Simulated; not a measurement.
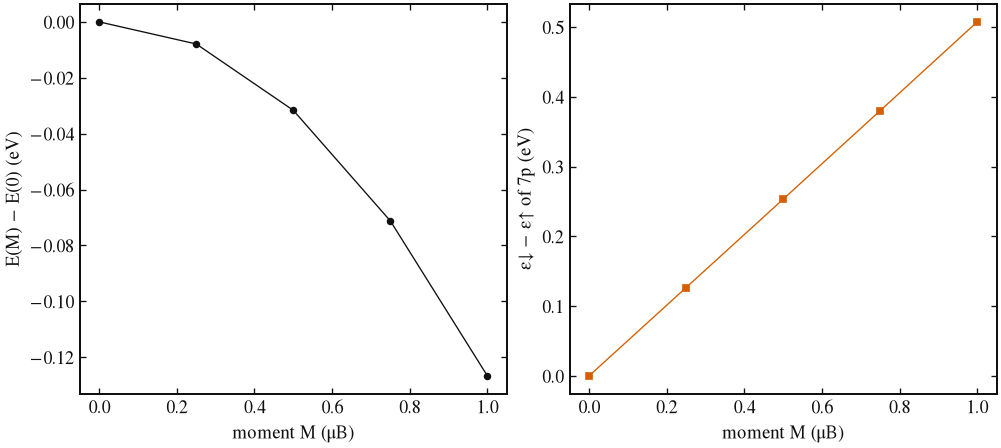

For Ts in [Rn] 5f14 6d10 7s2 7p5, the spin moment of the 7p shell is fixed at a series of values. Level of theory: non-relativistic Kohn-Sham, PBE, spin-polarised, spherical densities, point nucleus. Computed with the in-house radial solver. The plot shows the energy and the exchange splitting.

**What is the spin-polarisation energy, and which exchange integral follows?**

The energy falls with the moment, to −0.127 eV at M = 1 μB, the largest moment run; with one electron or hole in the shell the exact energy would hardly depend on M, so most of the fall is the functional's fractional-spin error. A fit E = −I M²/4 gives an exchange integral I of about 0.51 eV, and the exchange splitting grows nearly in proportion to M, to 0.507 eV (0.51 eV per μB).

Timing: 5 timed runs behind this took 0.22 to 0.23 s of wall time each (median 0.22 s), on one thread (processor not recorded).
